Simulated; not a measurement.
# Dielectric response of NaCl (001) films, part 3 of 5

How well do thin rocksalt NaCl (001) films screen a perpendicular field?

Plane-wave DFT, PBEsol, built-in PAW (the session's first sound run).

So far. Step 8 (Relaxing in the field, 6 atoms, field -0.05 V/Å): The dipole is -0.0343 e·Å, and the gap on the mesh 4.992 eV. Step 9 (Response with the atoms relaxed, 6 atoms, units 3): The induced dipole is that of a conductor 7.81 Å thick.

## Step 10: Relaxing the film, 10 atoms, units 5

This step: plane-wave DFT, PBEsol, built-in PAW.

System of this step: NaCl (001), 5 units. The cell holds 10 atoms: 5 Na and 5 Cl. Cell: a = 3.988 Å, b = 3.988 Å, c = 29.280 Å, α = 90.0°, β = 90.0°, γ = 90.0°. It derives from NaCl (rocksalt NaCl). Vacuum lies along c.

The next thickness, treated alike, so that differences show the interior and the faces cancel.

Input file input.yaml:

```yaml
crystal:
  lattice:
    - [3.98808225, 0.0, 0.0]
    - [0.0, 3.98808225, 0.0]
    - [0.0, 0.0, 29.28]
  atoms:
    - { symbol: Na, position: [0.5, 0.5, 0.3073770492] }
    - { symbol: Cl, position: [0.0, 0.0, 0.3073770492] }
    - { symbol: Na, position: [0.0, 0.0, 0.4036885246] }
    - { symbol: Cl, position: [0.5, 0.5, 0.4036885246] }
    - { symbol: Na, position: [0.5, 0.5, 0.5] }
    - { symbol: Cl, position: [0.0, 0.0, 0.5] }
    - { symbol: Na, position: [0.0, 0.0, 0.5963114754] }
    - { symbol: Cl, position: [0.5, 0.5, 0.5963114754] }
    - { symbol: Na, position: [0.5, 0.5, 0.6926229508] }
    - { symbol: Cl, position: [0.0, 0.0, 0.6926229508] }
kpoints:
  mp_grid: { grid: [8, 8, 1] }
hamiltonian:
  xc: pbesol
scf:
  occupations: { method: fixed }
  convergence: { dr2_threshold: 1.0e-09 }
efield:
  axis: 3
  dipole_correction: true
  ramp_position: 0.97
  ramp_width: 0.06
relax:
  f_tol: 0.003
  max_steps: 100
output:
  write_potential: true
  write_density: true
  volumetric_format: npy
```

Started as:

```sh
$ dft run input.yaml --threads 4 --pin off --max-ram 12288MiB --backend cpu --events-out ev --progress --plain --runs-dir out
```

Numbers of over 12 decimals in the logs are rounded to 6 here.

Output:

```text
[...]
Crystal: 10 atoms, lattice volume = 465.693 Å³
Basis set: ecut = 420 eV, 9129 PW (Γ), exchange–correlation on 54×54×400 points (8 copies of the dense FFT grid, shifted against one another)
Bands: 50, of which v1, the nominal top of the filled ones, is band 40 counted from 1 (39 counted from 0)
Symmetry: 8 space group operations
k-points: 15 of 64
[...]
- { symbol: Cl, position: [0.5, 0.5, 0.404998] }
    - { symbol: Na, position: [0.5, 0.5, 0.500000] }
    - { symbol: Cl, position: [0, 0, 0.500000] }
    - { symbol: Na, position: [-3.694671617870038e-19, 0, 0.596052] }
    - { symbol: Cl, position: [0.5, 0.5, 0.595002] }
    - { symbol: Na, position: [0.5, 0.5, 0.688657] }
    - { symbol: Cl, position: [-8.400714276431664e-19, 0, 0.692034] }
[key lines of the parts left out:]
SCF converged after 6 iterations
Free energy (F): -12701.086179 eV
Fermi energy:    -2.956000 eV
Dipole field:    D = 0.000000 V/Å  (p = 0.000000 e·Å, saw-weighted, corrected)
Work function:   Φ+ = 6.6863 eV   Φ− = 6.6863 eV
```

It took 29 s on 4 threads of Arm Neoverse V1, shared host; peak memory 0.87 GiB; 1.9 min of CPU time.

Step by step:

| step | energy less that of the first step (eV) | largest force component (eV/Å) |
| --- | --- | --- |
| 1 | 0.0000 | 0.1777 |
| 2 | -0.0155 | 0.0672 |
| 3 | -0.0188 | 0.0073 |
| 4 | -0.0189 | 0.0011 |

Forces are held to the 8 operations that the run works with; a distortion that breaks them can't arise in this run.

The atoms that moved most (Å):

| atom | dx | dy | dz | length |
| --- | --- | --- | --- | --- |
| Na1 | 0.000 | 0.000 | 0.116 | 0.116 |
| Na9 | 0.000 | 0.000 | -0.116 | 0.116 |
| Cl8 | 0.000 | 0.000 | -0.038 | 0.038 |
| Cl4 | 0.000 | 0.000 | 0.038 | 0.038 |
| Cl10 | 0.000 | 0.000 | -0.017 | 0.017 |
| Cl2 | 0.000 | 0.000 | 0.017 | 0.017 |
| Na3 | 0.000 | 0.000 | 0.008 | 0.008 |
| Na7 | 0.000 | 0.000 | -0.008 | 0.008 |

The relaxation took 4 steps and lowered the energy by 0.019 eV; the largest force on the free atoms ends at 0.0011 eV/Å.

The gap is 4.99 eV, with the valence edge 6.69 eV and the conduction edge 1.70 eV under the upper vacuum level.

## Step 11: The relaxed film, single point, 10 atoms, units 5

The next thickness, treated alike, so that differences show the interior and the faces cancel.

input.yaml, the sections that differ from step 10:

```yaml
crystal:
  lattice:
    - [3.98808225, 0.0, 0.0]
    - [0.0, 3.98808225, 0.0]
    - [0.0, 0.0, 29.28]
  atoms:
    - { symbol: Na, position: [0.5, 0.5, 0.3113425636] }
    - { symbol: Cl, position: [0.0, 0.0, 0.3079659705] }
    - { symbol: Na, position: [0.0, 0.0, 0.4039475398] }
    - { symbol: Cl, position: [0.5, 0.5, 0.4049976478] }
    - { symbol: Na, position: [0.5, 0.5, 0.5000000021] }
    - { symbol: Cl, position: [0.0, 0.0, 0.5000000016] }
    - { symbol: Na, position: [0.0, 0.0, 0.596052463] }
    - { symbol: Cl, position: [0.5, 0.5, 0.5950023503] }
    - { symbol: Na, position: [0.5, 0.5, 0.6886574368] }
    - { symbol: Cl, position: [0.0, 0.0, 0.6920340245] }
output:
  eigenvalues: true
  write_potential: true
  write_density: true
  volumetric_format: npy
  elf: true
# kpoints, hamiltonian, scf, efield: as in step 10
# relax: removed
```

Output:

```text
[...]
Crystal: 10 atoms, lattice volume = 465.693 Å³
Basis set: ecut = 420 eV, 9129 PW (Γ)
Bands: 50, of which v1, the nominal top of the filled ones, is band 40 counted from 1 (39 counted from 0)
Symmetry: 8 space group operations
k-points: 15 of 64
[...]
k-point 1: bands = [... 36 lower, -3.0823, -3.0365, -3.0044, -2.9689, 2.3418, 2.5536, 3.1919, 3.8738, ... 6 higher]
  k-point 2: bands = [... 36 lower, -3.1076, -3.1034, -3.0440, -3.0062, 3.0662, 3.1258, 3.6051, 4.1525, ... 6 higher]
  k-point 14: bands = [... 36 lower, -3.6099, -3.6099, -3.2607, -3.2495, 4.4269, 4.6014, 4.7320, 5.1161, ... 6 higher]
[key lines of the parts left out:]
SCF converged after 8 iterations
Free energy (F): -12701.085747 eV
Fermi energy:    -2.956064 eV
Dipole field:    D = 0.000000 V/Å  (p = 0.000001 e·Å, saw-weighted, corrected)
Work function:   Φ+ = 6.6865 eV   Φ− = 6.6865 eV
```

Run time: 12 s. Hardware: 4 threads; peak memory 0.95 GiB.

The gap is 4.99 eV, with the valence edge 6.69 eV and the conduction edge 1.70 eV under the upper vacuum level.

## Step 12: Single point, 10 atoms, units 5, field 0.1 V/Å

Changes to input.yaml since step 11:

```diff
@@ -22,3 +22,3 @@
   occupations: { method: fixed }
-  convergence: { dr2_threshold: 1.0e-09 }
+  convergence: { dr2_threshold: 1.0e-10 }
 efield:
@@ -28,4 +28,4 @@
   ramp_width: 0.06
+  amplitude: 0.1
 output:
-  eigenvalues: true
   write_potential: true
@@ -33,2 +33 @@
   volumetric_format: npy
-  elf: true
```

Output:

```text
[...]
Crystal: 10 atoms, lattice volume = 465.693 Å³
Basis set: ecut = 420 eV, 9129 PW (Γ)
Bands: 50, of which v1, the nominal top of the filled ones, is band 40 counted from 1 (39 counted from 0)
Symmetry: 8 space group operations
k-points: 15 of 64
[...]
k-point 0: bands = [... 36 lower, -3.0495, -2.9947, -2.8206, -2.8206, 1.9058, 2.3839, 2.9751, 3.4016, ... 6 higher]
  k-point 1: bands = [... 36 lower, -3.0547, -3.0167, -2.9194, -2.8246, 2.1843, 2.6510, 3.1534, 3.5667, ... 6 higher]
  k-point 2: bands = [... 36 lower, -3.1364, -3.0736, -2.9667, -2.8345, 2.8079, 3.3189, 3.5890, 3.9772, ... 6 higher]
  k-point 14: bands = [... 36 lower, -3.5393, -3.5393, -3.4678, -3.0378, 4.2864, 4.7122, 4.7187, 5.0855, ... 6 higher]
[key lines of the parts left out:]
SCF converged after 11 iterations
Free energy (F): -12701.089610 eV
Fermi energy:    -2.820634 eV
Dipole field:    D = 0.030016 V/Å  (p = 0.077248 e·Å, saw-weighted, corrected)
```

It took 14 s on 4 threads; peak memory 0.93 GiB.

The dipole is 0.0772 e·Å, and the gap on the mesh 4.726 eV.

## Step 13: Single point, 10 atoms, units 5, field -0.1 V/Å

Changes to input.yaml since step 12:

```diff
@@ -28,3 +28,3 @@
   ramp_width: 0.06
-  amplitude: 0.1
+  amplitude: -0.1
 output:
```

Output:

```text
[...]
Crystal: 10 atoms, lattice volume = 465.693 Å³
Basis set: ecut = 420 eV, 9129 PW (Γ)
Bands: 50, of which v1, the nominal top of the filled ones, is band 40 counted from 1 (39 counted from 0)
Symmetry: 8 space group operations
k-points: 15 of 64
[...]
k-point 0: bands = [... 36 lower, -3.0495, -2.9947, -2.8206, -2.8206, 1.9058, 2.3839, 2.9751, 3.4016, ... 6 higher]
  k-point 1: bands = [... 36 lower, -3.0547, -3.0167, -2.9194, -2.8246, 2.1842, 2.6510, 3.1534, 3.5667, ... 6 higher]
  k-point 2: bands = [... 36 lower, -3.1364, -3.0736, -2.9667, -2.8345, 2.8079, 3.3189, 3.5890, 3.9772, ... 6 higher]
  k-point 14: bands = [... 36 lower, -3.5393, -3.5393, -3.4678, -3.0378, 4.2864, 4.7122, 4.7187, 5.0855, ... 6 higher]
[key lines of the parts left out:]
SCF converged after 11 iterations
Free energy (F): -12701.089610 eV
Fermi energy:    -2.820633 eV
Dipole field:    D = -0.030016 V/Å  (p = -0.077248 e·Å, saw-weighted, corrected)
```

The job ended after 13 s (4 threads; peak memory 0.94 GiB; 52 s of CPU time).

The dipole is -0.0772 e·Å, and the gap on the mesh 4.726 eV.

## Step 14: Response with the atoms held, 10 atoms, units 5

This step: plane-wave DFT, PBEsol, built-in PAW; response to a field along the normal, atoms held.

Local field over the applied field, running mean. From the potentials at -0.1 and 0.1 V/Å; running mean over 2.82 Å, taken twice. Table of local field over applied field by z:

| z (Å) | local field over applied field |
| --- | --- |
| 5 | 0.988 |
| 6 | 0.932 |
| 7 | 0.789 |
| 8 | 0.594 |
| 9 | 0.443 |
| 10 | 0.387 |
| 11 | 0.386 |
| 12 | 0.391 |
| 13 | 0.391 |
| 14 | 0.391 |
| 15 | 0.391 |
| 16 | 0.391 |
| 17 | 0.391 |
| 18 | 0.388 |
| 19 | 0.384 |
| 20 | 0.418 |
| 21 | 0.543 |
| 22 | 0.735 |
| 23 | 0.901 |
| 24 | 0.980 |
| 25 | 0.997 |

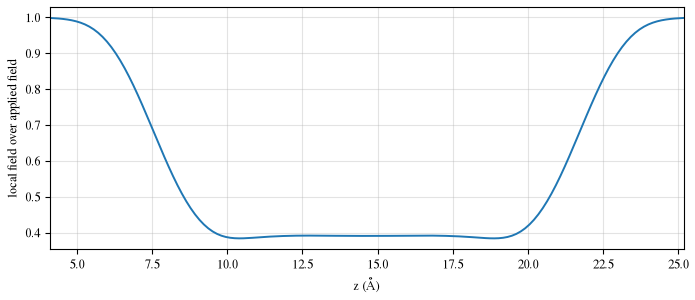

Local field over applied field against z.

The induced dipole is that of a conductor 8.79 Å thick.

## Step 15: Field on, atoms free, 10 atoms, units 5, field 0.05 V/Å

This step: plane-wave DFT, PBEsol, built-in PAW.

The same pair of relaxations in the field for this thickness.

Changes to input.yaml since step 13:

```diff
@@ -28,3 +28,6 @@
   ramp_width: 0.06
-  amplitude: -0.1
+  amplitude: 0.05
+relax:
+  f_tol: 0.0006
+  max_steps: 70
 output:
```

Output:

```text
[...]
Crystal: 10 atoms, lattice volume = 465.693 Å³
Basis set: ecut = 420 eV, 9129 PW (Γ), exchange–correlation on 54×54×400 points (8 copies of the dense FFT grid, shifted against one another)
Bands: 50, of which v1, the nominal top of the filled ones, is band 40 counted from 1 (39 counted from 0)
Symmetry: 8 space group operations
k-points: 15 of 64
[...]
- { symbol: Na, position: [1.369008680712226e-19, 0.0, 0.404044] }
    - { symbol: Cl, position: [0.5, 0.5, 0.404928] }
    - { symbol: Na, position: [0.5, 0.5, 0.500128] }
    - { symbol: Cl, position: [-1.685408264864468e-19, 0.0, 0.499882] }
    - { symbol: Na, position: [1.2479794455484624e-19, 0.0, 0.596140] }
    - { symbol: Cl, position: [0.5, 0.5, 0.594936] }
    - { symbol: Na, position: [0.5, 0.5, 0.688812] }
    - { symbol: Cl, position: [-2.6308980402339017e-19, 0.0, 0.691850] }
[key lines of the parts left out:]
SCF converged after 5 iterations
Free energy (F): -12701.087539 eV
Fermi energy:    -2.946689 eV
Dipole field:    D = 0.021123 V/Å  (p = 0.054362 e·Å, saw-weighted, corrected)
```

Wall time 29 s (4 threads); peak memory 0.86 GiB.

The steps of the relaxation:

| step | energy less that of the first step (eV) | largest force component (eV/Å) |
| --- | --- | --- |
| 1 | 0.0000 | 0.0221 |
| 2 | -0.0004 | 0.0048 |
| 3 | -0.0004 | 0.0014 |
| 4 | -0.0004 | 0.0002 |

The run keeps the 8 symmetry operations that it works with, so distortions that break them were not tested.

Final coordinates:

```xyz
10
Lattice="3.9881 0.0000 0.0000 0.0000 3.9881 0.0000 0.0000 0.0000 29.2800" Properties=species:S:1:pos:R:3
Na    1.9940    1.9940    9.1211
Cl    0.0000    0.0000    9.0114
Na    0.0000    0.0000   11.8304
Cl    1.9940    1.9940   11.8563
Na    1.9940    1.9940   14.6438
Cl    0.0000    0.0000   14.6365
Na    0.0000    0.0000   17.4550
Cl    1.9940    1.9940   17.4197
Na    1.9940    1.9940   20.1684
Cl    0.0000    0.0000   20.2574
```

The relaxation took 4 steps and lowered the energy by 3.9e-4 eV; the largest force on the free atoms ends at 1.6e-4 eV/Å.

The dipole is 0.0544 e·Å, and the gap on the mesh 4.967 eV.

## Step 16: Relaxing in the field, 10 atoms, units 5, field -0.05 V/Å

The opposite sign, again from the field-free geometry; the difference of the two cancels what relaxes without a field.

Changes to input.yaml since step 15:

```diff
@@ -28,3 +28,3 @@
   ramp_width: 0.06
-  amplitude: 0.05
+  amplitude: -0.05
 relax:
```

Output:

```text
[...]
Crystal: 10 atoms, lattice volume = 465.693 Å³
Basis set: ecut = 420 eV, 9129 PW (Γ), exchange–correlation on 54×54×400 points (8 copies of the dense FFT grid, shifted against one another)
Bands: 50, of which v1, the nominal top of the filled ones, is band 40 counted from 1 (39 counted from 0)
Symmetry: 8 space group operations
k-points: 15 of 64
[...]
- { symbol: Na, position: [-1.2480114991145158e-19, 0.0, 0.403860] }
    - { symbol: Cl, position: [0.5, 0.5, 0.405064] }
    - { symbol: Na, position: [0.5, 0.5, 0.499872] }
    - { symbol: Cl, position: [1.6853511908063759e-19, 0.0, 0.500118] }
    - { symbol: Na, position: [-1.3690378556734474e-19, 0.0, 0.595956] }
    - { symbol: Cl, position: [0.5, 0.5, 0.595072] }
    - { symbol: Na, position: [0.5, 0.5, 0.688486] }
    - { symbol: Cl, position: [2.8292921395725876e-19, 0.0, 0.692232] }
[key lines of the parts left out:]
SCF converged after 5 iterations
Free energy (F): -12701.087539 eV
Fermi energy:    -2.946689 eV
Dipole field:    D = -0.021123 V/Å  (p = -0.054362 e·Å, saw-weighted, corrected)
```

It took 29 s on 4 threads; peak memory 0.86 GiB; 1.9 min of CPU time.

Relaxation path:

| step | energy less that of the first step (eV) | largest force component (eV/Å) |
| --- | --- | --- |
| 1 | 0.0000 | 0.0221 |
| 2 | -0.0004 | 0.0048 |
| 3 | -0.0004 | 0.0014 |
| 4 | -0.0004 | 0.0002 |

Forces are held to the 8 operations that the run works with; a distortion that breaks them can't arise in this run.

The relaxation took 4 steps and lowered the energy by 3.9e-4 eV; the largest force on the free atoms ends at 1.6e-4 eV/Å.

The dipole is -0.0544 e·Å, and the gap on the mesh 4.967 eV.

## Step 17: Response with the atoms relaxed, 10 atoms, units 5

This step: plane-wave DFT, PBEsol, built-in PAW; response to a field along the normal, atoms relaxed.

Local field over the applied field, running mean. From the potentials at -0.05 and 0.05 V/Å; running mean over 2.82 Å, taken twice. Local field over applied field against z:

| z (Å) | local field over applied field |
| --- | --- |
| 6 | 0.855 |
| 8 | 0.402 |
| 10 | 0.112 |
| 12 | 0.147 |
| 14 | 0.183 |
| 16 | 0.184 |
| 18 | 0.123 |
| 20 | 0.190 |
| 22 | 0.604 |
| 24 | 0.962 |

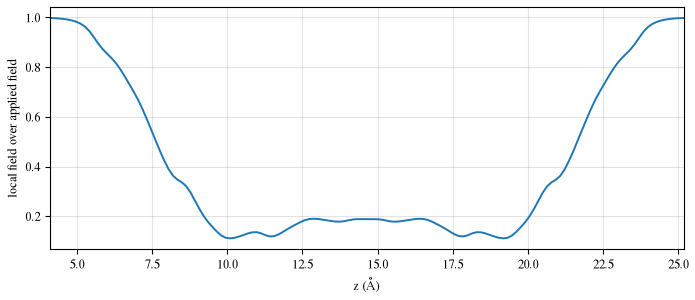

Local field over applied field against z.

The induced dipole is that of a conductor 12.37 Å thick.

## Step 18: Relaxing the film, 16 atoms, units 8

This step: plane-wave DFT, PBEsol, built-in PAW.

System of this step: NaCl (001), 8 units. The cell holds 16 atoms: 8 Na and 8 Cl. Its edges and angles: a = 3.988 Å, b = 3.988 Å, c = 37.740 Å, α = 90.0°, β = 90.0°, γ = 90.0°. It derives from NaCl (rocksalt NaCl). Vacuum lies along c.

The next thickness, treated alike, so that differences show the interior and the faces cancel.

Input file input.yaml:

```yaml
crystal:
  lattice:
    - [3.98808225, 0.0, 0.0]
    - [0.0, 3.98808225, 0.0]
    - [0.0, 0.0, 37.74]
  atoms:
    - { symbol: Na, position: [0.5, 0.5, 0.2384737679] }
    - { symbol: Cl, position: [0.0, 0.0, 0.2384737679] }
    - { symbol: Na, position: [0.0, 0.0, 0.3131955485] }
    - { symbol: Cl, position: [0.5, 0.5, 0.3131955485] }
    - { symbol: Na, position: [0.5, 0.5, 0.3879173291] }
    - { symbol: Cl, position: [0.0, 0.0, 0.3879173291] }
    - { symbol: Na, position: [0.0, 0.0, 0.4626391097] }
    - { symbol: Cl, position: [0.5, 0.5, 0.4626391097] }
    - { symbol: Na, position: [0.5, 0.5, 0.5373608903] }
    - { symbol: Cl, position: [0.0, 0.0, 0.5373608903] }
    - { symbol: Na, position: [0.0, 0.0, 0.6120826709] }
    - { symbol: Cl, position: [0.5, 0.5, 0.6120826709] }
    - { symbol: Na, position: [0.5, 0.5, 0.6868044515] }
    - { symbol: Cl, position: [0.0, 0.0, 0.6868044515] }
    - { symbol: Na, position: [0.0, 0.0, 0.7615262321] }
    - { symbol: Cl, position: [0.5, 0.5, 0.7615262321] }
kpoints:
  mp_grid: { grid: [8, 8, 1] }
hamiltonian:
  xc: pbesol
scf:
  occupations: { method: fixed }
  convergence: { dr2_threshold: 1.0e-09 }
efield:
  axis: 3
  dipole_correction: true
  ramp_position: 0.97
  ramp_width: 0.06
relax:
  f_tol: 0.003
  max_steps: 100
output:
  write_potential: true
  write_density: true
  volumetric_format: npy
```

Output:

```text
[...]
Crystal: 16 atoms, lattice volume = 600.247 Å³
Basis set: ecut = 420 eV, 11759 PW (Γ), exchange–correlation on 54×54×512 points (8 copies of the dense FFT grid, shifted against one another)
Bands: 80, of which v1, the nominal top of the filled ones, is band 64 counted from 1 (63 counted from 0)
Symmetry: 8 space group operations
k-points: 15 of 64
[...]
- { symbol: Na, position: [0.5, 0.5, 0.537069] }
    - { symbol: Cl, position: [0, 0.0, 0.536962] }
    - { symbol: Na, position: [0, 0.0, 0.610849] }
    - { symbol: Cl, position: [0.5, 0.5, 0.611127] }
    - { symbol: Na, position: [0.5, 0.5, 0.685576] }
    - { symbol: Cl, position: [0, 0.0, 0.684677] }
    - { symbol: Na, position: [0, 0.0, 0.757340] }
    - { symbol: Cl, position: [0.5, 0.5, 0.760004] }
[key lines of the parts left out:]
SCF converged after 6 iterations
Free energy (F): -20321.944119 eV
Fermi energy:    -2.053013 eV
Dipole field:    D = 0.000000 V/Å  (p = 0.000000 e·Å, saw-weighted, corrected)
Work function:   Φ+ = 6.6769 eV   Φ− = 6.6769 eV
```

The job ended after 83 s (4 threads; peak memory 1.4 GiB).

Relaxation path:

| step | energy less that of the first step (eV) | largest force component (eV/Å) |
| --- | --- | --- |
| 1 | 0.0000 | 0.1777 |
| 2 | -0.0158 | 0.0730 |
| 3 | -0.0208 | 0.0124 |
| 4 | -0.0211 | 0.0025 |
| 5 | -0.0211 | 0.0006 |

The run keeps the 8 symmetry operations that it works with, so distortions that break them were not tested.

The atoms that moved most (Å):

| atom | dx | dy | dz | length |
| --- | --- | --- | --- | --- |
| Na15 | 0.000 | 0.000 | -0.158 | 0.158 |
| Na1 | 0.000 | 0.000 | 0.158 | 0.158 |
| Cl14 | 0.000 | 0.000 | -0.080 | 0.080 |
| Cl4 | 0.000 | 0.000 | 0.080 | 0.080 |
| Cl2 | 0.000 | 0.000 | 0.057 | 0.057 |
| Cl16 | 0.000 | 0.000 | -0.057 | 0.057 |
| Na11 | 0.000 | 0.000 | -0.047 | 0.047 |
| Na5 | 0.000 | 0.000 | 0.047 | 0.047 |

Running mean over 2.82 Å of the planar mean; the ramp of the sawtooth is left out. Table of electron's electrostatic potential energy less the highest filled level by z:

| z (Å) | electron's electrostatic potential energy less the highest filled level (eV) |
| --- | --- |
| 4 | 6.68 |
| 6 | 6.65 |
| 8 | 2.43 |
| 10 | 0.916 |
| 12 | 0.994 |
| 14 | 1.00 |
| 16 | 0.899 |
| 18 | 1.01 |
| 20 | 1.02 |
| 22 | 0.931 |
| 24 | 0.964 |
| 26 | 0.982 |
| 28 | 0.953 |
| 30 | 3.57 |
| 32 | 6.67 |
| 34 | 6.68 |

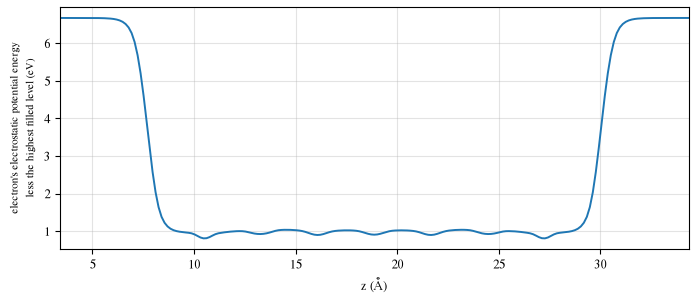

Electron's electrostatic potential energy less the highest filled level against z.

The relaxation took 5 steps and lowered the energy by 0.021 eV; the largest force on the free atoms ends at 5.9e-4 eV/Å.

The gap is 4.98 eV, with the valence edge 6.68 eV and the conduction edge 1.70 eV under the upper vacuum level.

## Step 19: The series together

Times are for 4 threads of Arm Neoverse V1, shared host. The runs compared:

| no. | units | gap by band count (eV) | ionisation energy, upper face (eV) | electron affinity, upper face (eV) | time | memory (GiB) |
| --- | --- | --- | --- | --- | --- | --- |
| 1 | 3 | 4.996 | 6.689 | 1.692 | 15 s | 0.64 |
| 2 | 5 | 4.986 | 6.686 | 1.701 | 29 s | 0.87 |
| 3 | 8 | 4.977 | 6.677 | 1.700 | 83 s | 1.4 |

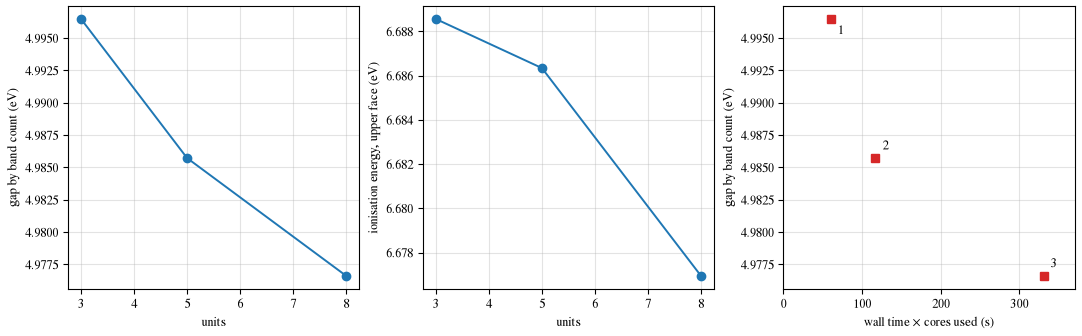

The series as plots; the last panel sets the first result against cost, with the runs numbered as in the table.

The valence density, planar mean (3) oscillates, so the rows of the table below give means over windows of 2.5 Å about each position, cut where the curve ends. Its maxima inside the range that stand out by 2 % of the span (Å: e/Å³): 9.0: 0.996, 11.8: 1.01, 14.6: 0.996. Its minima: 10.3: 0.0510, 13.3: 0.0510.

The runs together. Valence density, planar mean against z; means over each step:

| z (Å) | 3 (e/Å³) | 5 (e/Å³) | 8 (e/Å³) |
| --- | --- | --- | --- |
| 5.0 | 5.3e-5 | 5.0e-5 | 4.3e-5 |
| 7.5 | 0.0958 | 0.0899 | 0.0795 |
| 10.0 | 0.348 | 0.351 | 0.356 |
| 12.5 | 0.377 | 0.379 | 0.382 |
| 15.0 | 0.385 | 0.392 | 0.393 |
| 17.5 | 0.00157 | 0.396 | 0.396 |
| 20.0 | 0 | 0.393 | 0.394 |
| 22.5 | 0 | 0.0121 | 0.390 |

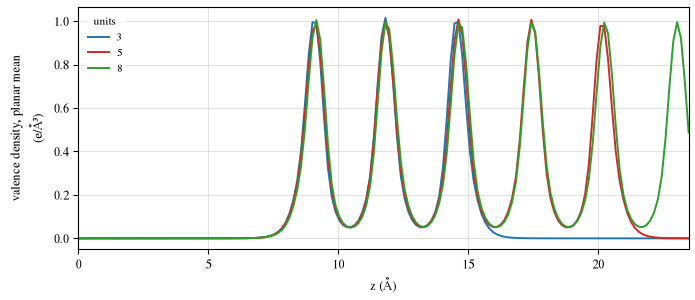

Valence density, planar mean against z.

[end of part 3 of 5]

[Logs are printed without paths, hosts, clocks, repeated set-up lines and the standing remarks that a program may print on its own settings, such as how far it seeks lower states.]

[Hosts, paths, dates, database ids (printed as entryN), source tags and the programs' standing remarks are cut or masked in the printed files.]

[Maps of the electrostatic potential energy from the program leave out the sawtooth potential of an applied field or a dipole correction, so their vacuum need not be flat; planar profiles and work functions include it.]
